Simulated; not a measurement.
## 3-layer Hf2CO2 MXene (AA) in a perpendicular field

Wanted: the out-of-plane response of the 3-layer Hf2CO2 MXene (AA). A positive field points along +c.

Main program and level: unnamed code; plane-wave DFT, PBE-D3(BJ), built-in PAW (set soft_1); PAW set soft_1.

### Step 1. The structure

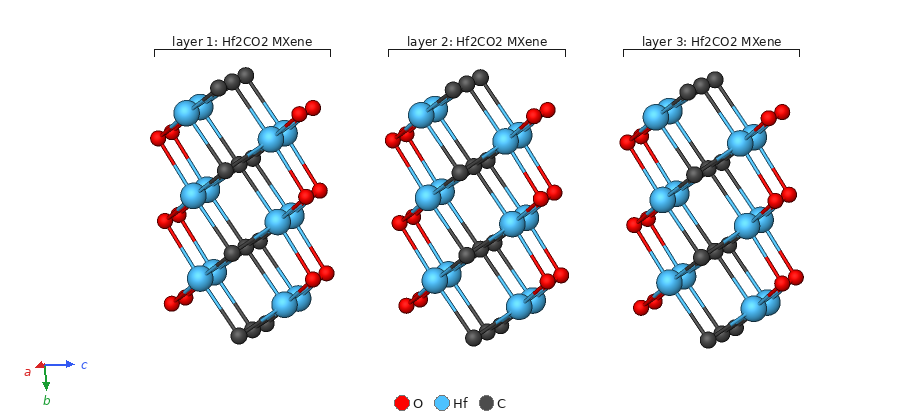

The cell as given, from the side, with the c axis across the page (oxygen red, hafnium blue, carbon dark grey). 2×3×1 cells are drawn. Some periodic images of atoms are drawn too.

The cell holds 15 atoms: 6 O, 6 Hf and 3 C. Its edges and angles: a = 3.289 Å, b = 3.289 Å, c = 72.359 Å, α = 90.0°, β = 90.0°, γ = 120.0°. Regions: layer 1: Hf2CO2 MXene, 5 atoms (2 O, 2 Hf and 1 C); layer 2: Hf2CO2 MXene, 5 atoms (2 O, 2 Hf and 1 C); layer 3: Hf2CO2 MXene, 5 atoms (2 O, 2 Hf and 1 C). Vacuum lies along c.

### Step 2. Relaxing the slab

The starting cell is a guess, so the in-plane lattice and the atoms are relaxed first, with the slab cut off from its images along the normal.

input.yaml

```yaml
crystal:
  lattice:
    - [3.289, 0.0, 0.0]
    - [-1.6445, 2.848357553, 0.0]
    - [0.0, 0.0, 72.3588403833]
  atoms:
    - { symbol: O, position: [0.3333333333, 0.6666666667, 0.3572472951] }
    - { symbol: Hf, position: [0.6666666667, 0.3333333333, 0.3735372413] }
    - { symbol: C, position: [0.0, 0.0, 0.3914721857] }
    - { symbol: Hf, position: [0.3333333333, 0.6666666667, 0.40940713] }
    - { symbol: O, position: [0.6666666667, 0.3333333333, 0.4256970763] }
    - { symbol: O, position: [0.3333333333, 0.6666666667, 0.4657751094] }
    - { symbol: Hf, position: [0.6666666667, 0.3333333333, 0.4820650557] }
    - { symbol: C, position: [0.0, 0.0, 0.5] }
    - { symbol: Hf, position: [0.3333333333, 0.6666666667, 0.5179349443] }
    - { symbol: O, position: [0.6666666667, 0.3333333333, 0.5342248906] }
    - { symbol: O, position: [0.3333333333, 0.6666666667, 0.5743029237] }
    - { symbol: Hf, position: [0.6666666667, 0.3333333333, 0.59059287] }
    - { symbol: C, position: [0.0, 0.0, 0.6085278143] }
    - { symbol: Hf, position: [0.3333333333, 0.6666666667, 0.6264627587] }
    - { symbol: O, position: [0.6666666667, 0.3333333333, 0.6427527049] }
  periodic: [true, true, false]
kpoints:
  mp_grid: { grid: [12, 12, 1] }
hamiltonian:
  xc: pbe
  dispersion: d3bj
  pseudopotentials: { kind: paw, paw: { folder: soft_1 } }
scf:
  occupations: { method: fermi_dirac, width: 0.05 }
  convergence: { dr2_threshold: 1.0e-09 }
relax:
  f_tol: 0.004
  max_steps: 90
  cell: {}
output:
  write_potential: true
  write_density: true
  volumetric_format: npy
```

Command:

```sh
> dft run input.yaml --threads 4 --pin off --max-ram 8192MiB --backend cpu --events-out ev --progress --plain --runs-dir out
```

Numbers of over 12 decimals in the logs are rounded to 6 here.

The log of the run:

```text
Warning: relax.cell: scf.convergence.dr2_threshold = 1e-9 eV is looser than the 1.59580495946e-10 eV advised for a relaxation that steers and ends on the stress (1e-10 eV for each atom of the cell: 15, times the square of relax.cell.stress_2d_tol = 0.05 N/m over 30.7 Å (the atoms' height at the walk's start and 5 Å past either face), 1.631e-2 GPa, over a crystal's default 0.05). What an SCF threshold leaves in a stress goes as its square root, and in the free energy as the threshold itself, and one threshold admits the most on a small cell: [figures from the program's tests cut] Set scf.convergence.dr2_threshold to 1.59580495946e-10 eV or tighter. [rest of the remark cut]
Engine: dft, x86_64-unknown-linux-gnu
Pseudopotentials: kind: paw
Pseudopotential: O, paw, valence charge 6, recommended cutoff 420 eV (normal), soft_1/O.paw
Pseudopotential: Hf, paw, valence charge 26, recommended cutoff 420 eV (normal), soft_1/Hf.paw
Pseudopotential: C, paw, valence charge 4, recommended cutoff 420 eV (normal), soft_1/C.paw
Functional definition: PBE
  parameter kappa = 0.804
  parameter beta = 0.066725
  exchange = pbe_x(kappa = kappa, mu = beta*pi^2/3)
  correlation = pbe_c(beta = beta)
Crystal: 15 atoms, lattice volume = 677.876 Å³
Basis set: ecut = 420 eV, 13465 PW (Γ), exchange–correlation on 48×48×972 points (8 copies of the dense FFT grid, shifted against one another)
Bands: 123, of which v1, the nominal top of the filled ones, is band 102 counted from 1 (101 counted from 0)
Symmetry: 12 space group operations
Space group: P-3m1 (ITA 164), of the structure as read, at distance tolerance 8.8e-5 Å
k-points: 19 of 144
Non-local potential: O, projectors of the file, l = 0: 2, l = 1: 2, l = 2: 1
Non-local potential: Hf, projectors of the file, l = 0: 3, l = 1: 2, l = 2: 2, l = 3: 3
Non-local potential: C, projectors of the file, l = 0: 2, l = 1: 2, l = 2: 1
PAW form: soft (Blöchl's): semilocal exchange-correlation on the pseudo side does not see the compensation charge
PAW one-centre angular grid: O, 110 points (default); XC on 64 Gauss nodes
PAW one-centre angular grid: Hf, 590 points (default); XC on 64 Gauss nodes
PAW one-centre angular grid: C, 110 points (default); XC on 64 Gauss nodes
Initial density: superposition of atomic densities (neutral atoms: chi_scale 0, normalization atom)
Initial wavefunctions: pseudopotential atomic-orbital guess
Functional: x = pbe(κ = 0.804, μ = 0.219515), c = pbe(β = 0.066725)
SCF iter   1: F=—  HF=-98527.862852 eV  |F-HF|=—  |Δ(HF+E_count)|=         —  Δρ=8.97e-2  dr2=7.08e1  ethr=3.10e-3  ⟨swp⟩=9.2  Hψ=12811  notcnv=0  defer=113
preconditioner: auto → Resta (q_TF=auto, 2.233 Å⁻¹)  ε∞=2.4  [insulator: Δε(μ)=2.785 eV  Ē_g=16.952 eV  σ=0.050 eV  W_gap=1.00  n_scr=104 (ndim 8)  ℏωp=19.8 eV  f_vac=0.680  D(μ)=0.00/eV (n_scr^D=0)  ε∞_Penn≈2.4  vacuum switching on, ρ_ref=2.1e-2 e/Å³]
SCF iter   2: F=—  HF=-98513.648527 eV  |F-HF|=—  |Δ(HF+E_count)|=    1.42e1  Δρ=5.87e-2  dr2=2.28e1  ethr=3.10e-3  ⟨swp⟩=5.1  Hψ=6909  notcnv=0  defer=252
preconditioner: auto → LDOS  [insulator: Δε(μ)=0.428 eV  Ē_g=17.406 eV  σ=0.050 eV  W_gap=0.97  n_scr=104 (ndim 8)  ℏωp=19.8 eV  f_vac=0.685  D(μ)=0.10/eV (n_scr^D=2)  ε∞_Penn≈2.3  β→1.0]
SCF iter   3: F=—  HF=-98511.211376 eV  |F-HF|=—  |Δ(HF+E_count)|=    2.44e0  Δρ=2.03e-2  dr2=6.35e0  ethr=3.10e-3  ⟨swp⟩=4.4  Hψ=5919  notcnv=0  defer=213
SCF iter   4: F=—  HF=-98510.153182 eV  |F-HF|=—  |Δ(HF+E_count)|=    1.06e0  Δρ=5.32e-3  dr2=1.51e-1  ethr=3.10e-3  ⟨swp⟩=3.1  Hψ=3640  notcnv=0  defer=231
SCF iter   5: F=—  HF=-98510.218545 eV  |F-HF|=—  |Δ(HF+E_count)|=   6.54e-2  Δρ=2.69e-3  dr2=5.61e-2  ethr=7.40e-5  ⟨swp⟩=3.3  Hψ=5785  notcnv=0  defer=231
SCF iter   6: F=—  HF=-98510.190406 eV  |F-HF|=—  |Δ(HF+E_count)|=   2.81e-2  Δρ=1.25e-3  dr2=1.76e-2  ethr=2.75e-5  ⟨swp⟩=2.9  Hψ=5253  notcnv=0  defer=231
SCF iter   7: F=—  HF=-98510.189420 eV  |F-HF|=—  |Δ(HF+E_count)|=   9.87e-4  Δρ=7.97e-4  dr2=1.36e-2  ethr=8.61e-6  ⟨swp⟩=3.4  Hψ=4908  notcnv=0  defer=231
SCF iter   8: F=—  HF=-98510.187895 eV  |F-HF|=—  |Δ(HF+E_count)|=   1.52e-3  Δρ=2.50e-4  dr2=7.70e-4  ethr=6.69e-6  ⟨swp⟩=2.9  Hψ=3709  notcnv=0  defer=231
SCF iter   9: F=—  HF=-98510.187899 eV  |F-HF|=—  |Δ(HF+E_count)|=   4.09e-6  Δρ=1.51e-4  dr2=2.07e-4  ethr=3.77e-7  ⟨swp⟩=3.5  Hψ=5471  notcnv=0  defer=231
SCF iter  10: F=—  HF=-98510.187853 eV  |F-HF|=—  |Δ(HF+E_count)|=   4.62e-5  Δρ=4.72e-5  dr2=1.37e-5  ethr=1.01e-7  ⟨swp⟩=3.0  Hψ=4608  notcnv=0  defer=231
SCF iter  11: F=—  HF=-98510.188090 eV  |F-HF|=—  |Δ(HF+E_count)|=   2.37e-4  Δρ=2.45e-5  dr2=3.61e-6  ethr=6.72e-9  ⟨swp⟩=4.2  Hψ=6324  notcnv=0  defer=231
SCF iter  12: F=—  HF=-98510.188091 eV  |F-HF|=—  |Δ(HF+E_count)|=   1.39e-6  Δρ=9.21e-6  dr2=9.00e-7  ethr=1.77e-9  ⟨swp⟩=3.8  Hψ=5761  notcnv=0  defer=231
SCF iter  13: F=—  HF=-98510.188092 eV  |F-HF|=—  |Δ(HF+E_count)|=   3.38e-7  Δρ=5.71e-6  dr2=2.73e-7  ethr=4.41e-10  ⟨swp⟩=4.3  Hψ=5128  notcnv=0  defer=231
SCF iter  14: F=—  HF=-98510.188092 eV  |F-HF|=—  |Δ(HF+E_count)|=   9.52e-8  Δρ=1.12e-6  dr2=3.25e-8  ethr=1.34e-10  ⟨swp⟩=3.9  Hψ=4571  notcnv=0  defer=231
SCF iter  15: F=—  HF=-98510.188092 eV  |F-HF|=—  |Δ(HF+E_count)|=   8.61e-9  Δρ=5.21e-7  dr2=9.64e-9  ethr=1.59e-11  ⟨swp⟩=5.6  Hψ=5951  notcnv=6  defer=231
SCF iter  16: F=—  HF=-98510.188092 eV  |F-HF|=—  |Δ(HF+E_count)|=   1.59e-8  Δρ=4.41e-7  dr2=3.18e-9  ethr=4.72e-12  ⟨swp⟩=5.6  Hψ=5093  notcnv=4  defer=231
SCF iter  17: F=—  HF=-98510.188092 eV  |F-HF|=—  |Δ(HF+E_count)|=   1.51e-9  Δρ=2.54e-7  dr2=1.73e-9  ethr=1.56e-12  ⟨swp⟩=5.4  Hψ=5001  notcnv=0  defer=231
SCF iter  18: F=-98510.188092 eV  HF=-98510.188092 eV  |F-HF|=2.91e-11  |Δ(HF+E_count)|=  9.60e-10  Δρ=1.05e-7  dr2=5.56e-11  ethr=1.00e-12  ⟨swp⟩=34.4  Hψ=45603  notcnv=0
WARN: eigensolver did not converge (k=0): 1 band(s) unlocked after 104 sweeps at occupation × residual norm < 1.00e-8 eV (lowest unlocked band 78, counted from 0, weighed at 2.000 electrons; max residual 6.73e-9 eV among the unlocked bands, 1.28e-6 eV over every band, not weighted by occupation; other slots of this pass that fall short are told together in one closing line; warning suppressed for the rest of this close's residual-converged pass)
SCF 1 converged in 18 iterations: F = -98510.188092 eV  dr2 = 5.56e-11
  Residual-converged pass: ⟨swp⟩=6.5  Hψ=3496  notcnv=1  max |occ|·‖R‖ = 1.3e-8 eV (tolerance 1.0e-8 eV)  dr2=5.56e-11  dr2_onsite=6.63e-12  max |Δocc| = 4.4e-16
[...]
relax step  22: F+E_penalty+E_count = -98513.41571421 eV  Δ(F+E_penalty+E_count) = +1.740e-4 eV  max|allowed force component| = 2.458e-4 eV/Å  Δτ_max = 0.0019 Å  P = +0.002 N/m  Ω = 692.025 Å³  energy of the carried Pulay correction = -2.027e-4 eV  fix = [c, alpha, beta]  reactions: c +0.000 N/m  (8 SCF iters, accepted)
iter 1 solved again at ethr=6.44e-8 eV; its pass at ethr=3.10e-3 eV (dr2=1.31e-4 eV) is discarded
SCF iter   1: F=—  HF=-98513.415080 eV  |F-HF|=—  |Δ(HF+E_count)|=         —  Δρ=1.83e-5  dr2=1.30e-7  ethr=6.44e-8  ⟨swp⟩=7.7  Hψ=26415  notcnv=0
preconditioner: auto → Resta (q_TF=auto, 2.226 Å⁻¹)  ε∞=2.2  [insulator: Δε(μ)=0.730 eV  Ē_g=17.657 eV  σ=0.050 eV  W_gap=1.00  n_scr=104 (ndim 8)  ℏωp=19.6 eV  f_vac=0.735  D(μ)=0.00/eV (n_scr^D=0)  ε∞_Penn≈2.2  vacuum switching on, ρ_ref=2.3e-2 e/Å³]
SCF iter   2: F=—  HF=-98513.415717 eV  |F-HF|=—  |Δ(HF+E_count)|=   6.36e-4  Δρ=9.34e-6  dr2=1.09e-7  ethr=6.39e-11  ⟨swp⟩=6.8  Hψ=11481  notcnv=0
SCF iter   3: F=—  HF=-98513.415792 eV  |F-HF|=—  |Δ(HF+E_count)|=   7.53e-5  Δρ=6.77e-6  dr2=1.72e-8  ethr=5.33e-11  ⟨swp⟩=3.1  Hψ=3377  notcnv=0
SCF iter   4: F=—  HF=-98513.415904 eV  |F-HF|=—  |Δ(HF+E_count)|=   1.12e-4  Δρ=2.54e-6  dr2=2.61e-8  ethr=8.42e-12  ⟨swp⟩=4.2  Hψ=6120  notcnv=0
SCF iter   5: F=—  HF=-98513.415936 eV  |F-HF|=—  |Δ(HF+E_count)|=   3.23e-5  Δρ=6.01e-7  dr2=2.73e-9  ethr=8.42e-12  ⟨swp⟩=3.6  Hψ=3966  notcnv=0  defer=1
iter 6 met the thresholds in force, and the SCF goes on: an eigenvalue changes by 1.95 meV, over its tolerance of 1.05 meV (output.eigenvalues, Limitations)
SCF iter   6: F=-98513.415941 eV  HF=-98513.415941 eV  |F-HF|=5.76e-7  |Δ(HF+E_count)|=   4.18e-6  Δρ=2.14e-7  dr2=2.94e-10  ethr=1.00e-12  ⟨swp⟩=21.3  Hψ=32395  notcnv=0
iter 7 met the thresholds in force, and the SCF goes on: an eigenvalue changes by 6.16 meV, over its tolerance of 1.02 meV (output.eigenvalues, Limitations)
SCF iter   7: F=-98513.415941 eV  HF=-98513.415941 eV  |F-HF|=1.79e-7  |Δ(HF+E_count)|=   3.99e-7  Δρ=5.74e-8  dr2=1.70e-11  ethr=1.00e-12  ⟨swp⟩=12.5  Hψ=21401  notcnv=0
Mixer restart at iter 7: flushing history
SCF iter   8: F=-98513.415941 eV  HF=-98513.415941 eV  |F-HF|=1.89e-9  |Δ(HF+E_count)|=   1.75e-7  Δρ=6.52e-8  dr2=2.40e-10  ethr=1.00e-12  ⟨swp⟩=12.5  Hψ=21502  notcnv=0
SCF 23 converged in 8 iterations: F = -98513.415941 eV  dr2 = 2.40e-10
relax step  23: F+E_penalty+E_count = -98513.41594121 eV  Δ(F+E_penalty+E_count) = -2.270e-4 eV  max|allowed force component| = 2.617e-4 eV/Å  Δτ_max = 0.0000 Å  P = +0.004 N/m  Ω = 692.025 Å³  fix = [c, alpha, beta]  reactions: c +0.000 N/m  stress off target by 4.15e-3 N/m on what of the cell is left free  SCF on the basis re-selected at this cell (its energy is not comparable with the rows above)  (8 SCF iters)
basis re-selected at this cell: Δ(F+E_penalty+E_count) = -2.270e-4 eV, ΔP = +0.002 N/m vs the last step (what re-selecting the basis moved, of the pressure what is left beyond the Pulay correction that the steps carried, after the strain that the cell walked since its last selection, with what the two solves' SCF thresholds leave and, on support functions, any second-order correction that the steps lacked; it is no m [...]
WARN: The output density's exchange-correlation potential varies sharply where the density is thin. Do not read a vacuum level from v_tot or v_xc, or from such a field of the output density. On a cell that repeats whose density bears no net charge and no dipole along the vacuum's axis use v_es (v_loc + v_h of the components); under efield.dipole_correction with no amplitude use v_es + v_field, which holds any externa [...]
SCF converged after 8 iterations
an eigenvalue changed by more than its tolerance at an iteration that met the thresholds in force, so the SCF went on 2 times, its first undamped step at iteration 7: the last check found none over its tolerance
Free energy (F): -98513.415941 eV
Harris-Foulkes:  -98513.415941 eV  (|F-HF|=1.89e-9)
Internal energy: -98513.415909 eV  (E = F + TS)
E sigma→0 (E₀):  -98513.415925 eV
Entropy (-TS):   -0.000032 eV (-0.002 meV/atom)
Fermi energy:    -4.911362 eV
--- Per-component energies (eV) ---
  E_band       = -4392.445575
  E_kinetic    = 3706.945924
  E_local      = -4800657.672573  (includes V_loc(G=0)·N_el)
  E_nonlocal   = 760.570152
  E_hartree    = 2397354.358833
  E_xc         = -2171.044794
  E_vxc        = -2253.073060  (∫ρ·V_xc dr)
  E_paw        = -47471.832553  (= ΣΔE_a)
  E_vpaw       = -657.957377  (= ΣTr[D̂ρ^β])
  E_aug_tail   = 0.004864  (compensation charges beyond the density's cutoff)
  E_ewald      = 2349968.960637
  E_disp       = -3.706400  (pairwise vdW)
  E_smearing   = -0.000032  (= −TS)
  E_closure    = -0.000000  (closes the sum)
  Σ components = -98513.415941   (vs F -98513.415941, Δ=0.00e0)
--- Forces (eV/Å), atoms counted from 1 ---
  atom   1  O      0.00000000     0.00000000     0.00018132
  atom   2  Hf     0.00000000     0.00000000     0.00026166
  atom   3  C     -0.00000000     0.00000000     0.00012831
  atom   4  Hf     0.00000000    -0.00000000     0.00010729
  atom   5  O     -0.00000000    -0.00000000     0.00010328
  atom   6  O      0.00000000     0.00000000     0.00012310
  atom   7  Hf     0.00000000     0.00000000     0.00014367
  atom   8  C      0.00000000    -0.00000000     0.00000000
  atom   9  Hf     0.00000000    -0.00000000    -0.00014367
  atom  10  O      0.00000000    -0.00000000    -0.00012310
  atom  11  O      0.00000000     0.00000000    -0.00010328
  atom  12  Hf     0.00000000     0.00000000    -0.00010729
  atom  13  C      0.00000000    -0.00000000    -0.00012831
  atom  14  Hf     0.00000000    -0.00000000    -0.00026166
  atom  15  O     -0.00000000    -0.00000000    -0.00018132
  max |Σ_I F_I| component: 5.07e-17 eV/Å
--- 2D stress c σ (N/m, compression-positive) ---
        0.004146       0.000000       0.000000
        0.000000       0.004146       0.000000
        0.000000       0.000000       0.000000
  P = ½ c Tr σ = 0.0041 N/m
--- Band table (eV; the first three rows and the last of 19) ---
  k-point 0: bands = [... 98 lower, -5.3001, -5.3001, -5.2777, -5.2777, -3.2584, -3.2584, -3.1115, -3.1115, ... 17 higher]
  k-point 1: bands = [... 98 lower, -5.6951, -5.6697, -5.5490, -5.4542, -3.2012, -3.1737, -3.1295, -2.9807, ... 17 higher]
  k-point 2: bands = [... 98 lower, -6.1274, -6.0653, -5.9987, -5.8925, -3.5442, -3.4444, -3.3273, -2.4117, ... 17 higher]
  k-point 18: bands = [... 98 lower, -7.6256, -7.6142, -7.5661, -7.5661, -3.0470, -2.8719, -2.7977, -1.8809, ... 17 higher]
  the weakly bound empty levels are not read free of the cell's end (no_gap_told)
--- Relaxed structure (21 steps of the walk, 18 accepted, 2 SCFs on fresh bases) ---
  F+E_penalty+E_count = -98513.41594121 eV   max|allowed force component| = 2.617e-4 eV/Å   (the final SCF, on the basis selected at the relaxed cell)
  cell:  # Å, volume = 692.0254 Å³
    - [3.323150, 0, 0]
    - [-1.661575, 2.877932, 0]
    - [0, 0, 72.3588403833]
  atoms:
    - { symbol: O, position: [0.333333, 0.666667, 0.384751] }
    - { symbol: Hf, position: [0.666667, 0.333333, 0.397299] }
    - { symbol: C, position: [0, 0, 0.416187] }
    - { symbol: Hf, position: [0.333333, 0.666667, 0.435106] }
    - { symbol: O, position: [0.666667, 0.333333, 0.446887] }
    - { symbol: O, position: [0.333333, 0.666667, 0.469322] }
    - { symbol: Hf, position: [0.666667, 0.333333, 0.481105] }
    - { symbol: C, position: [0, 0, 0.5] }
    - { symbol: Hf, position: [0.333333, 0.666667, 0.518895] }
    - { symbol: O, position: [0.666667, 0.333333, 0.530678] }
    - { symbol: O, position: [0.333333, 0.666667, 0.553113] }
    - { symbol: Hf, position: [0.666667, 0.333333, 0.564894] }
    - { symbol: C, position: [0, 0, 0.583813] }
    - { symbol: Hf, position: [0.333333, 0.666667, 0.602701] }
    - { symbol: O, position: [0.666667, 0.333333, 0.615249] }
```

Elapsed: 14 min, on 4 threads of Intel Xeon Platinum 8488C (Sapphire Rapids), shared host; peak memory 2.7 GiB; 56 min of CPU time.

Step by step (22 of 23):

| step | energy less that of the first step (eV) | largest force component (eV/Å) | volume (Å³) |
| --- | --- | --- | --- |
| 1 | 0.0000 | 4.5813 | 677.88 |
| 2 | -1.9804 | 2.9015 | 666.58 |
| 3 | -2.6475 | 0.3045 | 687.56 |
| 4 | -2.8437 | 0.4737 | 663.99 |
| 5 | -2.9370 | 0.0845 | 666.40 |
| 6 | -2.9965 | 0.0643 | 665.73 |
| 7 | -3.0545 | 0.0398 | 666.65 |
| 8 | -3.1035 | 0.0460 | 668.20 |
| 9 | -3.1399 | 0.0470 | 670.57 |
| 10 | -3.1654 | 0.0833 | 674.03 |
| 11 | -3.1765 | 0.3363 | 677.90 |
| 13 | -3.1955 | 0.0380 | 682.53 |
| 14 | -3.2077 | 0.0264 | 684.78 |
| 15 | -3.2182 | 0.0242 | 690.44 |
| 16 | -3.2182 | 0.0078 | 691.18 |
| 17 | -3.2179 | 0.0093 | 691.73 |
| 18 | -3.2177 | 0.0370 | 691.80 |
| 19 | -3.2179 | 0.0015 | 691.70 |
| 20* | -3.2278 | 0.0026 | 691.70 |
| 21 | -3.2273 | 0.0270 | 692.39 |
| 22 | -3.2276 | 0.0002 | 692.03 |
| 23* | -3.2278 | 0.0003 | 692.03 |

Relaxation steps marked * repeat the geometry before them on a plane-wave basis chosen anew for their cell, so energy and pressure can jump there. Other such steps can lie between the rows shown. Relaxation steps 12, 18, 21 were tried and not accepted.

Forces are held to the 12 operations that the run works with; a distortion that breaks them can't arise in this run.

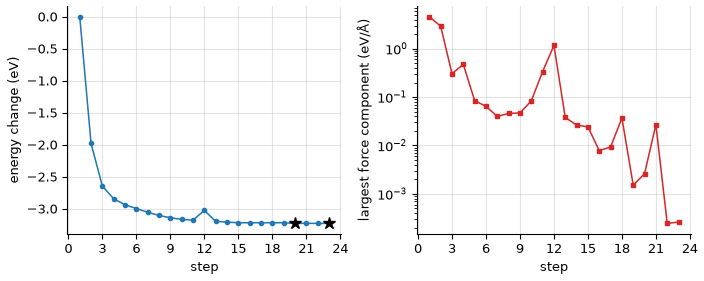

Energy and largest force along the relaxation. Stars mark steps on a basis chosen anew.

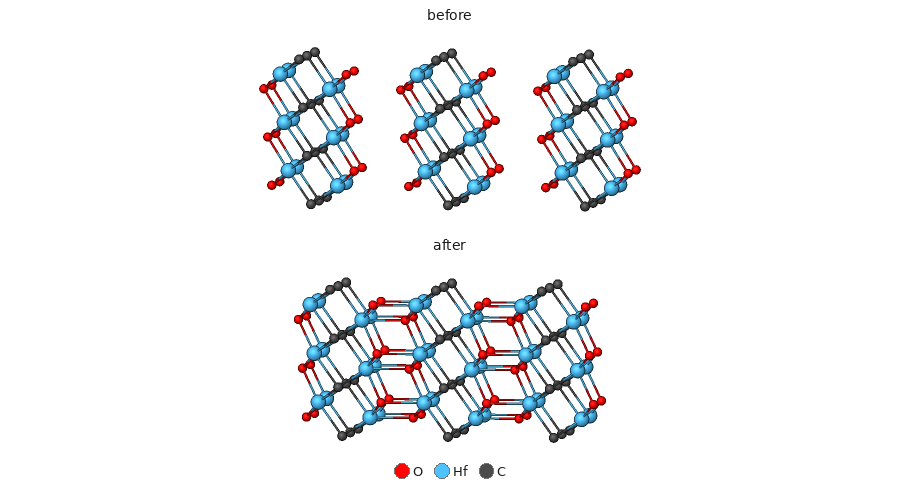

The structure before and after the relaxation, drawn at the same scale.

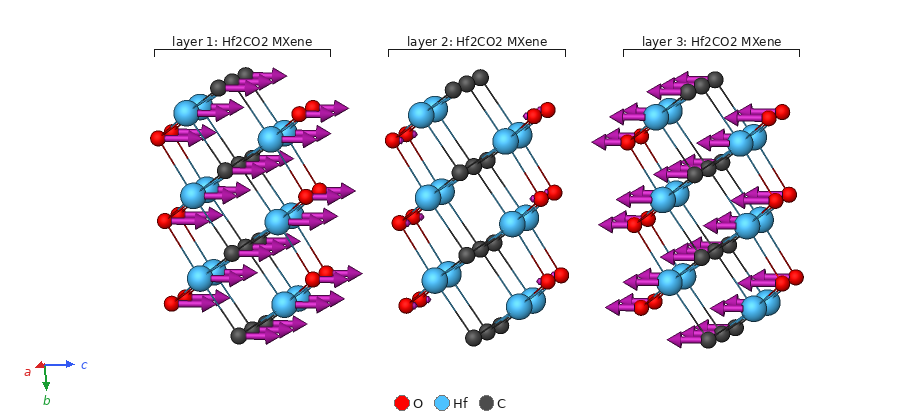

Displacements in the relaxation, scaled, measured against the changing cell; the longest in the cell stands for 1.99 Å. 2×3×1 cells are drawn. Some periodic images of atoms are drawn too.

```csv
cell as run,before,after,change
a (Å),3.289,3.323,+1.0 %
b (Å),3.289,3.323,+1.0 %
```

The atoms that moved most (Å, along periodic axes as changes of fractional coordinates times the final cell, across vacuum about the mean position):

```csv
atom,dx,dy,dz,length
O1,0.000,0.000,1.990,1.990
O15,0.000,0.000,-1.990,1.990
Hf4,0.000,0.000,1.860,1.860
Hf12,0.000,0.000,-1.860,1.860
C3,0.000,0.000,1.788,1.788
C13,0.000,0.000,-1.788,1.788
Hf14,0.000,0.000,-1.719,1.719
Hf2,0.000,0.000,1.719,1.719
```

The lattice constant a goes from 3.289 to 3.323 Å.

(Continued in part 2 of 3.)

[Logs are printed without paths, hosts, clocks, repeated set-up lines and the standing remarks that a program may print on its own settings, such as how far it seeks lower states.]

[Hosts, paths, dates, database ids (printed as entryN), source tags and the programs' standing remarks are cut or masked in the printed files.]

[Maps of the electrostatic potential energy from the program leave out the sawtooth potential of an applied field or a dipole correction, so their vacuum need not be flat; planar profiles and work functions include it.]
